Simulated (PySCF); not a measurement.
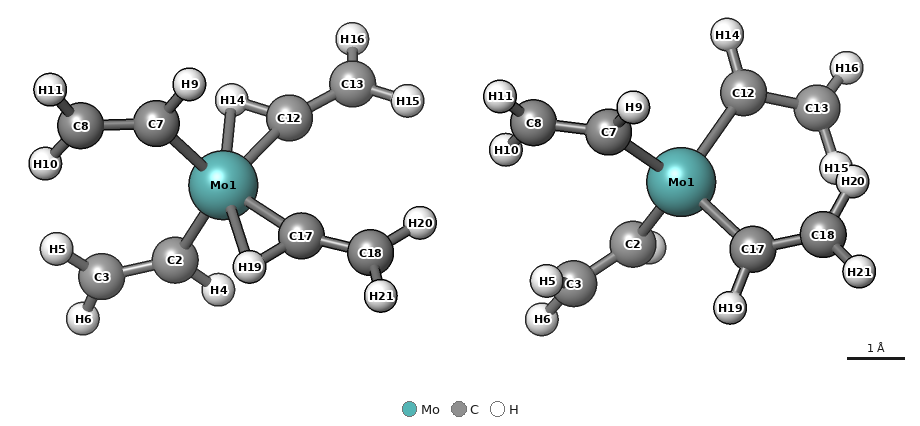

Two geometries of C₈H₁₂Mo, drawn at one scale. One is the start of a relaxation, the other its converged end. A ball-and-stick model, seen from a free direction.

Theory: PBE0-D3(BJ)/def2-SVP geometry optimisation, gas phase in PySCF. 

**Which of the two is the end point?**

The left one is the relaxed one. The start comes from GFN2-xTB. Its atoms were then displaced at random by about 0.03 Å. The largest moves after the best rigid fit, 1.36 Å, are those of H14 and H15. By element the largest moves are H 1.36 Å, C 0.46 Å, Mo 0.07 Å. Near-neighbour distances that change, for instance: Mo1–H14 2.953 → 2.068 Å, Mo1–H19 2.732 → 2.094 Å, Mo1–C12 2.156 → 1.937 Å, C12–C13 1.438 → 1.335 Å. Among the angles between lasting bonds that change: Mo1–C12–H14 128.6° → 79.7°, Mo1–C12–C13 120.0° → 160.1°, Mo1–C17–H19 116.7° → 81.0°. Among other motions, torsion angles change about Mo1–C2 by about 40°, Mo1–C12 by about 35°. After 40 geometry steps the energy has fallen by 34.8 kcal/mol.

Run time: the PBE0-D3(BJ)/def2-SVP geometry optimisation behind this (21 atoms in its input) took 18 min of wall time on one thread of Arm Neoverse V2, with a peak memory of 0.96 GiB. The host was shared, so the time is rough.
